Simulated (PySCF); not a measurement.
```xyz
15
charge 0, multiplicity 1
C    -1.9592    0.4504    1.3147
C    -0.9117    0.1745    0.3915
C    -0.9001    0.1872   -0.9636
O     0.2354   -0.1941   -1.4790
C     1.0980   -0.4055   -0.4497
C     2.4785   -1.0200   -0.8103
C     0.4675   -0.1907    0.7264
H    -2.4704   -0.6899    1.2117
H    -2.6554    1.1441    1.1003
H    -1.6491    0.4219    2.4126
H    -1.7451    0.0020   -1.7083
H     3.0569   -0.1203   -0.7117
H     2.5915   -1.5174   -1.7261
H     2.8624   -1.5823    0.1571
H     0.9559   -0.0999    1.6487
```

Geometry: a frame of a GFN2-xTB molecular-dynamics simulation, not a minimum.

What structure does this define?

It has 15 atoms: 6 carbon, 8 hydrogen and 1 oxygen (C6H8O). SMILES: `Cc1coc(C)c1`. Independent rings (smallest set): 1 of 5 members, 1 of them aromatic. Coordination, clear cases only: 3 C trigonal planar; 1 O bent; 1 C tetrahedral.

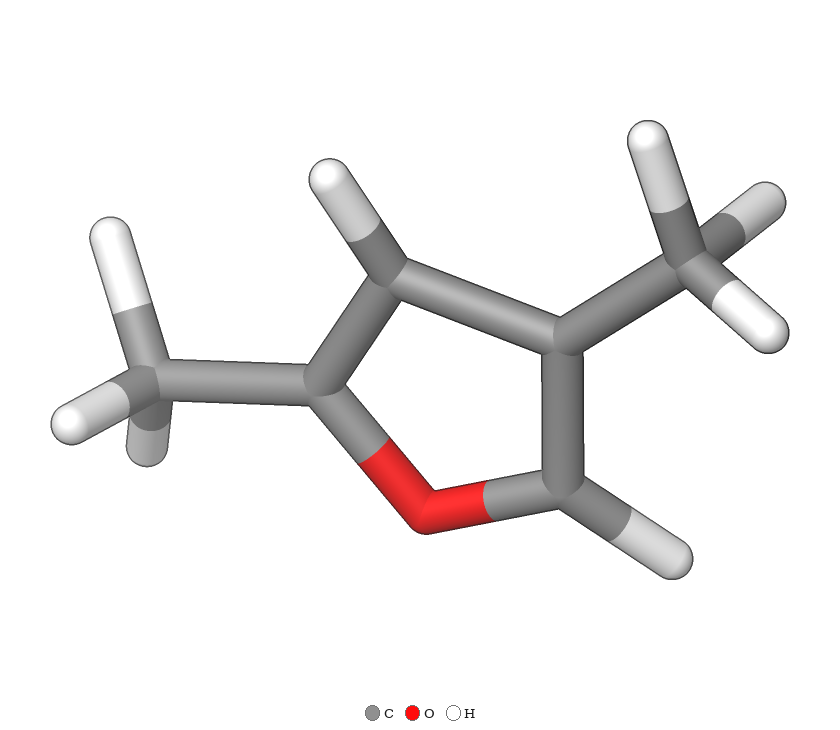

Time and hardware: the PBE0/pcSseg-1 NMR shielding run behind this (15 atoms in its input) needed 50 s of wall time on one thread (processor not recorded).
